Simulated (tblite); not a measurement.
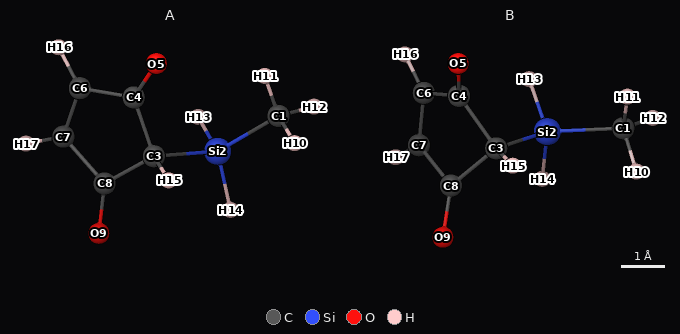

Two geometries of C6H8O2Si, drawn at one scale. One is the start of a relaxation, the other its converged end. A ball-and-stick model, seen at a tilt.

Theory: GFN2-xTB geometry optimisation, gas phase in tblite 0.8.0. 

Q: Which one is relaxed?

A: Structure A is the relaxed one. The largest move after the best rigid fit is that of H13, 1.10 Å. By element the largest moves are H 1.10 Å, O 0.99 Å, Si 0.55 Å, C 0.47 Å. Near-neighbour distances that change, for instance: Si2–C3 1.838 → 1.937 Å, C4–O5 1.244 → 1.207 Å, Si2–H14 1.498 → 1.462 Å, C1–H12 1.114 → 1.085 Å. Among the angles between lasting bonds that change: Si2–C3–H15 118.1° → 106.9°, C4–C3–C8 97.3° → 104.9°, C1–Si2–C3 114.0° → 106.8°. Among other motions, torsion angles change about Si2–C3 by about 40°, C3–C4 by about 30°, C3–C8 by about 30°. The energy falls by 0.633 eV in 123 geometry steps. The run took 1.2 s on 1 thread of AMD EPYC 7B13 (shared host).
